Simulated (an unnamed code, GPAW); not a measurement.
# Cutoff, mesh and smearing for 1T-NiO2 bilayer, AA

How do cutoff, mesh, smearing and the dipole layer change the work function of 1T-NiO2 bilayer, AA? Where a layer proves gapped, the work function hangs on where the smearing puts the Fermi level, and the band edges take its place.

Method: unnamed-code plane waves; layer without images along its normal, relaxation of atoms and in-plane cell, with D3(BJ) dispersion, in the first sound run; inputs show where later runs differ, in GPAW 26.7.0 and the unnamed code.

## (1) The structure

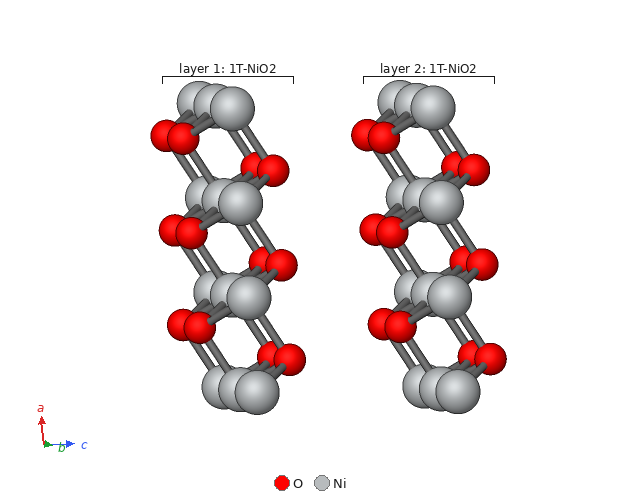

Start, viewed from the side, with the c axis across the page; oxygen red, nickel light grey. 3×2×1 cells are drawn. Some periodic images of atoms are drawn too.

The cell holds 6 atoms: 4 O and 2 Ni. Cell: a = 2.590 Å, b = 2.590 Å, c = 20.880 Å, α = 90.0°, β = 90.0°, γ = 120.0°. Regions: layer 1: 1T-NiO2, 3 atoms (2 O and 1 Ni); layer 2: 1T-NiO2, 3 atoms (2 O and 1 Ni). Vacuum lies along c.

## (2) Relaxing the atoms

Forces are removed first; all later runs use this geometry.

Input file input.yaml:

```yaml
crystal:
  lattice:
    - [2.589848, 0.0, 0.0]
    - [-1.294924, 2.2428741599, 0.0]
    - [0.0, 0.0, 20.8796383986]
  atoms:
    - { symbol: O, position: [0.6666666667, 0.3333333333, 0.3352548481] }
    - { symbol: Ni, position: [0.0, 0.0, 0.3829046004] }
    - { symbol: O, position: [0.3333333333, 0.6666666667, 0.4305543529] }
    - { symbol: O, position: [0.6666666667, 0.3333333333, 0.5694456471] }
    - { symbol: Ni, position: [0.0, 0.0, 0.6170953996] }
    - { symbol: O, position: [0.3333333333, 0.6666666667, 0.6647451519] }
  periodic: [true, true, false]
kpoints:
  mp_grid: { grid: [12, 12, 1] }
hamiltonian:
  xc: pbe
  dispersion: d3bj
scf:
  occupations: { method: fermi_dirac, width: 0.05 }
relax:
  f_tol: 0.01
  max_steps: 90
  cell: {}
```

Run with:

```bash
dft run input.yaml --threads 4 --pin off --max-ram 8192MiB --backend cpu --events-out ev --progress --plain --runs-dir out
```

Numbers of over 12 decimals in the logs are rounded to 6 here.

The program printed:

```text
Warning: crystal.periodic: the lattice vector that does not repeat stood 0.000° off the slab's normal, 20.880 Å along it as the deck builds it. The run solves the slab on a vector along the normal, 37.559 Å long, with every atom where it was (on the deck's vector they left 14.00 Å outside them, and the widest stretch free of ions among them is 2.90 Å). A fractional position that the run reports is one of the run's ce [...]
crystal.periodic: the lattice vector that does not repeat stood 0.000° off the slab's normal, 20.880 Å along it as the deck builds it. The run solves the slab on a vector along the normal, 37.559 Å long, with every atom where it was (on the deck's vector they left 14.00 Å outside them, and the widest stretch free of ions among them is 2.90 Å). A fractional position that the run reports is one of the run's cell, which [...]
Engine: dft, x86_64-unknown-linux-gnu
Pseudopotentials: kind: paw
Pseudopotential: O, paw, valence charge 6, recommended cutoff 420 eV (normal), O.paw
Pseudopotential: Ni, paw, valence charge 18, recommended cutoff 420 eV (normal), Ni.paw
Functional definition: PBE
  parameter kappa = 0.804
  parameter beta = 0.066725
  exchange = pbe_x(kappa = kappa, mu = beta*pi^2/3)
  correlation = pbe_c(beta = beta)
Crystal: 6 atoms, lattice volume = 218.171 Å³
Basis set: ecut = 420 eV, 4379 PW (Γ), exchange–correlation on 36×36×512 points (8 copies of the dense FFT grid, shifted against one another)
Bands: 36, of which v1, the nominal top of the filled ones, is band 30 counted from 1 (29 counted from 0)
Symmetry: 12 space group operations
Space group: P-3m1 (ITA 164), of the structure as read, at distance tolerance 6.0e-5 Å
k-points: 19 of 144
Non-local potential: O, projectors of the file, l = 0: 2, l = 1: 2, l = 2: 1
Non-local potential: Ni, projectors of the file, l = 0: 3, l = 1: 2, l = 2: 3, l = 3: 1
PAW form: soft (Blöchl's): semilocal exchange-correlation on the pseudo side does not see the compensation charge
PAW one-centre angular grid: O, 110 points (default); XC on 64 Gauss nodes
PAW one-centre angular grid: Ni, 590 points (default); XC on 64 Gauss nodes
Initial density: superposition of atomic densities (neutral atoms: chi_scale 0, normalization atom), corrected by the library's trained network
Initial wavefunctions: pseudopotential atomic-orbital guess
Functional: x = pbe(κ = 0.804, μ = 0.219515), c = pbe(β = 0.066725)
SCF iter   1: F=—  HF=-13943.043874 eV  |F-HF|=—  |Δ(HF+E_count)|=         —  Δρ=7.44e-3  dr2=8.26e-2  ethr=1.77e-3  ⟨swp⟩=15.1  Hψ=4945  notcnv=0
preconditioner: auto → Resta (q_TF=auto, 2.200 Å⁻¹)  ε∞=3.2  [insulator: Δε(μ)=1.622 eV  Ē_g=11.362 eV  σ=0.050 eV  W_gap=1.00  n_scr=26 (ndim 8)  ℏωp=16.7 eV  f_vac=0.747  D(μ)=0.00/eV (n_scr^D=0)  ε∞_Penn≈3.2  vacuum switching on, ρ_ref=9.4e-3 e/Å³]
SCF iter   2: F=—  HF=-13943.067313 eV  |F-HF|=—  |Δ(HF+E_count)|=   2.34e-2  Δρ=1.22e-2  dr2=2.88e-1  ethr=1.38e-4  ⟨swp⟩=4.0  Hψ=1910  notcnv=0  defer=10
SCF iter   3: F=—  HF=-13943.037432 eV  |F-HF|=—  |Δ(HF+E_count)|=   2.99e-2  Δρ=2.63e-3  dr2=1.63e-2  ethr=1.38e-4  ⟨swp⟩=3.4  Hψ=1464  notcnv=0  defer=10
SCF iter   4: F=—  HF=-13943.038448 eV  |F-HF|=—  |Δ(HF+E_count)|=   1.02e-3  Δρ=2.59e-3  dr2=2.17e-2  ethr=2.72e-5  ⟨swp⟩=3.1  Hψ=1321  notcnv=0  defer=10
SCF iter   5: F=—  HF=-13943.036594 eV  |F-HF|=—  |Δ(HF+E_count)|=   1.85e-3  Δρ=3.60e-4  dr2=1.53e-4  ethr=2.72e-5  ⟨swp⟩=2.4  Hψ=840  notcnv=0  defer=10
SCF iter   6: F=—  HF=-13943.036853 eV  |F-HF|=—  |Δ(HF+E_count)|=   2.59e-4  Δρ=5.28e-4  dr2=5.00e-4  ethr=2.55e-7  ⟨swp⟩=4.1  Hψ=1945  notcnv=0  defer=10
SCF iter   7: F=—  HF=-13943.036808 eV  |F-HF|=—  |Δ(HF+E_count)|=   4.46e-5  Δρ=6.16e-5  dr2=1.04e-5  ethr=2.55e-7  ⟨swp⟩=3.3  Hψ=1443  notcnv=0  defer=10
SCF iter   8: F=—  HF=-13943.036909 eV  |F-HF|=—  |Δ(HF+E_count)|=   1.01e-4  Δρ=3.21e-5  dr2=3.03e-6  ethr=1.73e-8  ⟨swp⟩=2.9  Hψ=1315  notcnv=0  defer=10
SCF iter   9: F=-13943.036910 eV  HF=-13943.036910 eV  |F-HF|=4.57e-9  |Δ(HF+E_count)|=   2.96e-7  Δρ=4.35e-6  dr2=5.96e-8  ethr=1.67e-10  ⟨swp⟩=7.0  Hψ=4347  notcnv=0
SCF 1 converged in 9 iterations: F = -13943.036910 eV  dr2 = 5.96e-8
  greatest PAW one-centre occupation: 1.000 electrons in one spin orbital (limit 2), on the Ni atom at site 4 (counted from 0), in its partial waves of l = 0
relax step   1: F+E_penalty+E_count = -13943.03690973 eV  Δ(F+E_penalty+E_count) = +0.000e0 eV  max|allowed force component| = 1.323e0 eV/Å  Δτ_max = 0.0000 Å  P = +47.420 N/m  Ω = 218.171 Å³  fix = [c, alpha, beta]  reactions: c +0.000 N/m  (9 SCF iters, dr2 threshold 1.00e-7 eV, accepted)
Crystal: 6 atoms, lattice volume = 233.851 Å³
Basis set: ecut = 420 eV, 4643 PW (Γ), exchange–correlation on 36×36×512 points (8 copies of the dense FFT grid, shifted against one another)
Initial density: handed on by an earlier stage of this run
Initial wavefunctions: those handed on with the density
iter 1 solved again at ethr=1.09e-3 eV; its pass at ethr=3.10e-3 eV (dr2=6.53e-1 eV) is discarded
SCF iter   1: F=—  HF=-13943.357656 eV  |F-HF|=—  |Δ(HF+E_count)|=         —  Δρ=3.80e-2  dr2=6.49e-1  ethr=1.09e-3  ⟨swp⟩=1.8  Hψ=4999  notcnv=0
preconditioner: auto → Resta (q_TF=auto, 2.175 Å⁻¹)  ε∞=3.2  [insulator: Δε(μ)=1.349 eV  Ē_g=10.920 eV  σ=0.050 eV  W_gap=1.00  n_scr=26 (ndim 8)  ℏωp=16.1 eV  f_vac=0.760  D(μ)=0.00/eV (n_scr^D=0)  ε∞_Penn≈3.2  vacuum switching on, ρ_ref=8.6e-3 e/Å³]
SCF iter   2: F=—  HF=-13943.850304 eV  |F-HF|=—  |Δ(HF+E_count)|=   4.93e-1  Δρ=2.74e-2  dr2=1.83e0  ethr=1.08e-3  ⟨swp⟩=3.6  Hψ=1330  notcnv=0  defer=1  recentre
SCF iter   3: F=—  HF=-13943.695111 eV  |F-HF|=—  |Δ(HF+E_count)|=   1.55e-1  Δρ=2.42e-2  dr2=4.97e-1  ethr=1.08e-3  ⟨swp⟩=4.8  Hψ=1622  notcnv=0  defer=1
SCF iter   4: F=—  HF=-13943.777949 eV  |F-HF|=—  |Δ(HF+E_count)|=   8.28e-2  Δρ=1.28e-2  dr2=4.74e-2  ethr=8.28e-4  ⟨swp⟩=2.5  Hψ=971  notcnv=0  defer=4
SCF iter   5: F=—  HF=-13943.836899 eV  |F-HF|=—  |Δ(HF+E_count)|=   5.90e-2  Δρ=1.58e-3  dr2=3.74e-3  ethr=7.90e-5  ⟨swp⟩=4.5  Hψ=1720  notcnv=0  defer=4
SCF iter   6: F=—  HF=-13943.836488 eV  |F-HF|=—  |Δ(HF+E_count)|=   4.11e-4  Δρ=5.76e-4  dr2=1.13e-3  ethr=6.24e-6  ⟨swp⟩=3.3  Hψ=1489  notcnv=0  defer=4
SCF iter   7: F=—  HF=-13943.836463 eV  |F-HF|=—  |Δ(HF+E_count)|=   2.46e-5  Δρ=2.52e-4  dr2=2.00e-4  ethr=1.89e-6  ⟨swp⟩=2.5  Hψ=1113  notcnv=0  defer=4
SCF iter   8: F=—  HF=-13943.836541 eV  |F-HF|=—  |Δ(HF+E_count)|=   7.80e-5  Δρ=7.57e-5  dr2=8.83e-6  ethr=3.33e-7  ⟨swp⟩=2.7  Hψ=1196  notcnv=0  defer=4
[...]
[... from here on, the SCF cycles and remarks between the steps are left out ...]
relax step   4: F+E_penalty+E_count = -13944.12134014 eV  Δ(F+E_penalty+E_count) = -1.074e-3 eV  max|allowed force component| = 1.243e-1 eV/Å  Δτ_max = 0.0236 Å  P = +1.739 N/m  Ω = 249.510 Å³  energy of the carried Pulay correction = -4.477e-2 eV  fix = [c, alpha, beta]  reactions: c +0.000 N/m  (8 SCF iters, dr2 threshold 6.00e-7 eV, accepted)
relax step   5: F+E_penalty+E_count = -13944.12511666 eV  Δ(F+E_penalty+E_count) = -3.777e-3 eV  max|allowed force component| = 5.477e-3 eV/Å  Δτ_max = 0.0475 Å  P = +0.162 N/m  Ω = 252.074 Å³  energy of the carried Pulay correction = -4.816e-2 eV  fix = [c, alpha, beta]  reactions: c +0.000 N/m  (10 SCF iters, dr2 threshold 6.00e-7 eV, accepted)
relax step   6: F+E_penalty+E_count = -13944.12492799 eV  Δ(F+E_penalty+E_count) = +1.887e-4 eV  max|allowed force component| = 5.026e-3 eV/Å  Δτ_max = 0.0162 Å  P = -0.035 N/m  Ω = 252.248 Å³  energy of the carried Pulay correction = -4.839e-2 eV  fix = [c, alpha, beta]  reactions: c -0.000 N/m  (11 SCF iters, dr2 threshold 2.31e-8 eV, accepted)
relax step   7: F+E_penalty+E_count = -13944.25776673 eV  Δ(F+E_penalty+E_count) = -1.328e-1 eV  max|allowed force component| = 1.591e-2 eV/Å  Δτ_max = 0.0000 Å  P = +3.637 N/m  Ω = 252.248 Å³  fix = [c, alpha, beta]  reactions: c +0.000 N/m  stress off target by 3.64e0 N/m on what of the cell is left free  SCF on the basis re-selected at this cell (its energy is not comparable with the rows above)  (12 SCF iters)
relax step   8: F+E_penalty+E_count = -13944.26588714 eV  Δ(F+E_penalty+E_count) = -8.120e-3 eV  max|allowed force component| = 3.344e-3 eV/Å  Δτ_max = 0.0201 Å  P = +0.673 N/m  Ω = 256.161 Å³  energy of the carried Pulay correction = -5.679e-3 eV  fix = [c, alpha, beta]  reactions: c +0.000 N/m  (9 SCF iters, dr2 threshold 6.00e-7 eV, accepted)
relax step   9: F+E_penalty+E_count = -13944.26499012 eV  Δ(F+E_penalty+E_count) = +8.970e-4 eV  max|allowed force component| = 2.192e-3 eV/Å  Δτ_max = 0.0149 Å  P = -0.001 N/m  Ω = 257.142 Å³  energy of the carried Pulay correction = -7.215e-3 eV  fix = [c, alpha, beta]  reactions: c -0.000 N/m  (9 SCF iters, dr2 threshold 3.98e-7 eV, accepted)
relax step  10: F+E_penalty+E_count = -13944.27230704 eV  Δ(F+E_penalty+E_count) = -7.317e-3 eV  max|allowed force component| = 2.247e-3 eV/Å  Δτ_max = 0.0000 Å  P = +0.062 N/m  Ω = 257.142 Å³  fix = [c, alpha, beta]  reactions: c +0.000 N/m  stress off target by 6.23e-2 N/m on what of the cell is left free  SCF on the basis re-selected at this cell (its energy is not comparable with the rows above)  (9 SCF iters)
relax step  11: F+E_penalty+E_count = -13944.27217168 eV  Δ(F+E_penalty+E_count) = +1.354e-4 eV  max|allowed force component| = 6.353e-5 eV/Å  Δτ_max = 0.0013 Å  P = +0.001 N/m  Ω = 257.249 Å³  energy of the carried Pulay correction = -1.428e-4 eV  fix = [c, alpha, beta]  reactions: c +0.000 N/m  (8 SCF iters, dr2 threshold 3.41e-9 eV, accepted)
iter 1 solved again at ethr=1.28e-7 eV; its pass at ethr=3.10e-3 eV (dr2=7.68e-5 eV) is discarded
SCF iter   1: F=—  HF=-13944.272098 eV  |F-HF|=—  |Δ(HF+E_count)|=         —  Δρ=8.11e-6  dr2=7.42e-9  ethr=1.28e-7  ⟨swp⟩=6.2  Hψ=7580  notcnv=0
eigensolver tolerance schedule: the retry pair's looser diagonalisation over-reported the residual by 10345.74 of it (diagonalisation noise at 0.75 of the residual, at the tolerance the schedule requests for it); recorded, not acted on — ethr = c·dr2/N_el stays at c = 1.0e-1
preconditioner: auto → Resta (q_TF=auto, 2.141 Å⁻¹)  ε∞=3.2  [insulator: Δε(μ)=1.069 eV  Ē_g=10.349 eV  σ=0.050 eV  W_gap=1.00  n_scr=24 (ndim 8)  ℏωp=15.4 eV  f_vac=0.760  D(μ)=0.00/eV (n_scr^D=0)  ε∞_Penn≈3.2  vacuum switching on, ρ_ref=7.8e-3 e/Å³]
SCF iter   2: F=—  HF=-13944.272294 eV  |F-HF|=—  |Δ(HF+E_count)|=   1.96e-4  Δρ=4.26e-6  dr2=6.92e-9  ethr=1.24e-11  ⟨swp⟩=5.9  Hψ=2903  notcnv=0
SCF iter   3: F=—  HF=-13944.272307 eV  |F-HF|=—  |Δ(HF+E_count)|=   1.25e-5  Δρ=3.72e-6  dr2=1.61e-8  ethr=1.15e-11  ⟨swp⟩=3.8  Hψ=1683  notcnv=0  recentre
SCF iter   4: F=—  HF=-13944.272317 eV  |F-HF|=—  |Δ(HF+E_count)|=   1.07e-5  Δρ=8.82e-7  dr2=3.84e-10  ethr=1.15e-11  ⟨swp⟩=2.9  Hψ=1220  notcnv=0
SCF iter   5: F=—  HF=-13944.272320 eV  |F-HF|=—  |Δ(HF+E_count)|=   2.73e-6  Δρ=1.65e-7  dr2=4.86e-11  ethr=1.00e-12  ⟨swp⟩=3.8  Hψ=1559  notcnv=0
SCF iter   6: F=—  HF=-13944.272320 eV  |F-HF|=—  |Δ(HF+E_count)|=   1.74e-7  Δρ=1.74e-7  dr2=1.21e-10  ethr=1.00e-12  ⟨swp⟩=9.8  Hψ=4532  notcnv=0  recentre
SCF iter   7: F=-13944.272320 eV  HF=-13944.272320 eV  |F-HF|=7.70e-8  |Δ(HF+E_count)|=   5.32e-9  Δρ=6.24e-8  dr2=1.11e-11  ethr=1.00e-12  ⟨swp⟩=7.2  Hψ=4129  notcnv=0
SCF 12 converged in 7 iterations: F = -13944.272320 eV  dr2 = 1.11e-11
relax step  12: F+E_penalty+E_count = -13944.27232045 eV  Δ(F+E_penalty+E_count) = -1.488e-4 eV  max|allowed force component| = 7.563e-5 eV/Å  Δτ_max = 0.0000 Å  P = +0.002 N/m  Ω = 257.249 Å³  fix = [c, alpha, beta]  reactions: c +0.000 N/m  stress off target by 1.63e-3 N/m on what of the cell is left free  SCF on the basis re-selected at this cell (its energy is not comparable with the rows above)  (7 SCF iters)
basis re-selected at this cell: Δ(F+E_penalty+E_count) = -1.488e-4 eV, ΔP = +0.001 N/m vs the last step (what re-selecting the basis moved, of the pressure what is left beyond the Pulay correction that the steps carried, after the strain that the cell walked since its last selection, with what the two solves' SCF thresholds leave and, on support functions, any second-order correction that the steps lacked; it is no m [...]
SCF converged after 7 iterations
Free energy (F): -13944.272320 eV
Harris-Foulkes:  -13944.272320 eV  (|F-HF|=7.70e-8)
Internal energy: -13944.272315 eV  (E = F + TS)
E sigma→0 (E₀):  -13944.272318 eV
Entropy (-TS):   -0.000005 eV (-0.001 meV/atom)
Fermi energy:    -7.419496 eV
--- Per-component energies (eV) ---
  E_band       = -1918.851096
  E_kinetic    = 1246.619207
  E_local      = -329668.880156  (includes V_loc(G=0)·N_el)
  E_nonlocal   = 1444.155071
  E_hartree    = 163400.896438
  E_xc         = -461.874311
  E_vxc        = -591.518720  (∫ρ·V_xc dr)
  E_paw        = -3868.302631  (= ΣΔE_a)
  E_vpaw       = -1151.030389  (= ΣTr[D̂ρ^β])
  E_aug_tail   = 0.009612  (compensation charges beyond the density's cutoff)
  E_ewald      = 153963.882552
  E_disp       = -0.778098  (pairwise vdW)
  E_smearing   = -0.000005  (= −TS)
  E_closure    = 0.000000  (closes the sum)
  Σ components = -13944.272320   (vs F -13944.272320, Δ=0.00e0)
--- Forces (eV/Å), atoms counted from 1 ---
  atom   1  O      0.00000000     0.00000000    -0.00002378
  atom   2  Ni     0.00000000    -0.00000000     0.00002853
  atom   3  O      0.00000000    -0.00000000     0.00007563
  atom   4  O      0.00000000     0.00000000    -0.00007563
  atom   5  Ni     0.00000000     0.00000000    -0.00002853
  atom   6  O      0.00000000    -0.00000000     0.00002378
  max |Σ_I F_I| component: 3.24e-17 eV/Å
--- 2D stress c σ (N/m, compression-positive) ---
        0.001633      -0.000000      -0.000000
       -0.000000       0.001633      -0.000000
       -0.000000      -0.000000       0.000000
  P = ½ c Tr σ = 0.0016 N/m
--- Relaxed structure (9 steps of the walk, 9 accepted, 3 SCFs on fresh bases) ---
  F+E_penalty+E_count = -13944.27232045 eV   max|allowed force component| = 7.563e-5 eV/Å   (the final SCF, on the basis selected at the relaxed cell)
  cell:  # Å, volume = 257.2487 Å³
    - [2.812242, 0.0, 0]
    - [-1.406121, 2.435473, 0]
    - [0, 0, 37.559277]
  atoms:
    - { symbol: O, position: [0.666667, 0.333333, 0.193371] }
    - { symbol: Ni, position: [6.107004950206953e-18, 0, 0.218551] }
    - { symbol: O, position: [0.333333, 0.666667, 0.243634] }
    - { symbol: O, position: [0.666667, 0.333333, 0.312278] }
    - { symbol: Ni, position: [-6.107004950208829e-18, 0, 0.337361] }
    - { symbol: O, position: [0.333333, 0.666667, 0.362541] }
```

Run time: 24 s. Hardware: 4 threads of Intel Xeon Platinum 8488C (Sapphire Rapids), shared host; peak memory 0.72 GiB; 88 s of CPU time.

This run has no spin polarisation, although Ni can carry a moment.

Step by step:

```csv
step,energy less that of the first step (eV),largest force component (eV/Å),volume (Å³)
1,0.0000,1.3231,218.17
2,-0.7996,0.6931,233.85
3,-1.0834,0.1973,250.05
4,-1.0844,0.1243,249.51
5,-1.0882,0.0055,252.07
6,-1.0880,0.0050,252.25
7*,-1.2209,0.0159,252.25
8,-1.2290,0.0033,256.16
9,-1.2281,0.0022,257.14
10*,-1.2354,0.0022,257.14
11,-1.2353,0.0001,257.25
12*,-1.2354,0.0001,257.25
```

Relaxation steps marked * repeat the geometry before them on a plane-wave basis chosen anew for their cell, so energy and pressure can jump there.

The run keeps the 12 symmetry operations that it works with, so distortions that break them were not tested.

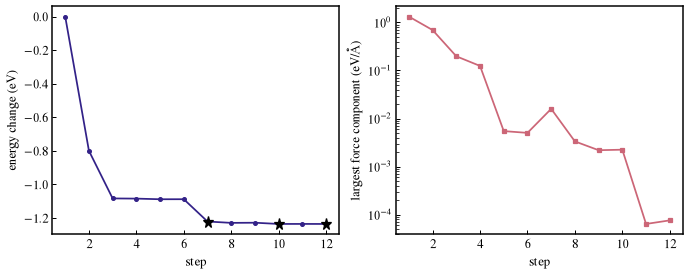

Energy and largest force along the relaxation. Stars mark steps on a basis chosen anew.

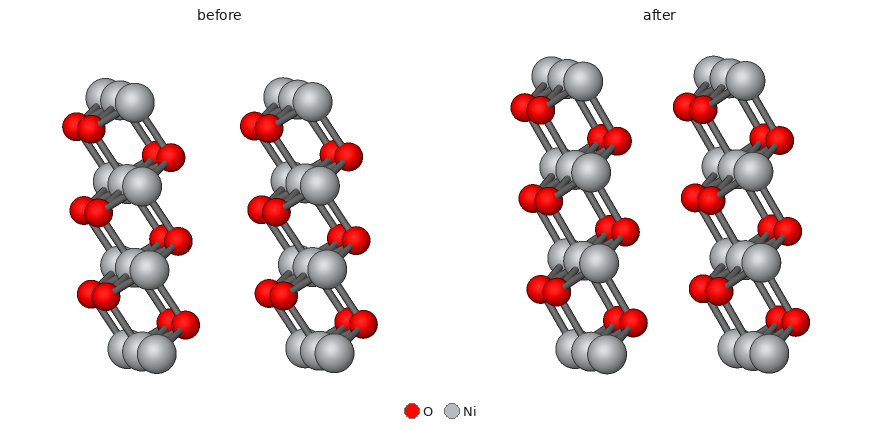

The structure before and after the relaxation, drawn at the same scale.

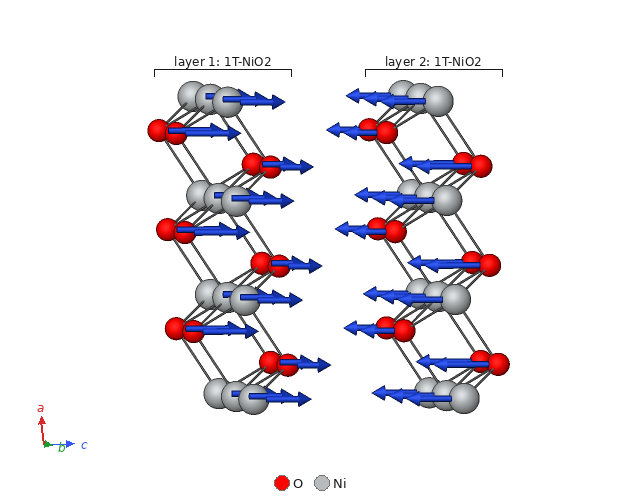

Displacements in the relaxation, exaggerated, measured against the changing cell; the longest in the cell stands for 0.26 Å. 3×2×1 cells are drawn. Some periodic images of atoms are drawn too.

```csv
cell as run,before,after,change
a (Å),2.590,2.812,+8.6 %
b (Å),2.590,2.812,+8.6 %
```

The atoms that moved most (Å, along periodic axes as changes of fractional coordinates times the final cell, across vacuum about the mean position):

```csv
atom,dx,dy,dz,length
O6,0.000,0.000,-0.263,0.263
O1,0.000,0.000,0.263,0.263
Ni2,0.000,0.000,0.214,0.214
Ni5,0.000,0.000,-0.214,0.214
O3,0.000,0.000,0.161,0.161
O4,0.000,0.000,-0.161,0.161
```

Final coordinates:

```xyz
6
Lattice="2.8122 0.0000 0.0000 -1.4061 2.4355 0.0000 0.0000 0.0000 37.5593" Properties=species:S:1:pos:R:3
O     1.4061    0.8118    7.2629
Ni    0.0000    0.0000    8.2086
O     0.0000    1.6236    9.1507
O     1.4061    0.8118   11.7289
Ni    0.0000    0.0000   12.6710
O     0.0000    1.6236   13.6168
```

Numbers from this step:

| Property | Result |
| --- | --- |
| free energy | -13944.2723 eV |
| gap by band count | 1.069 eV |
| symmetry operations | 12 |

The relaxation lowered the energy of the cell by 1.24 eV.

(Part 1 of 3 ends here.)

[Logs are printed without paths, hosts, clocks, repeated set-up lines and the standing remarks that a program may print on its own settings, such as how far it seeks lower states.]

[Hosts, paths, dates, database ids (printed as entryN), source tags and the programs' standing remarks are cut or masked in the printed files.]
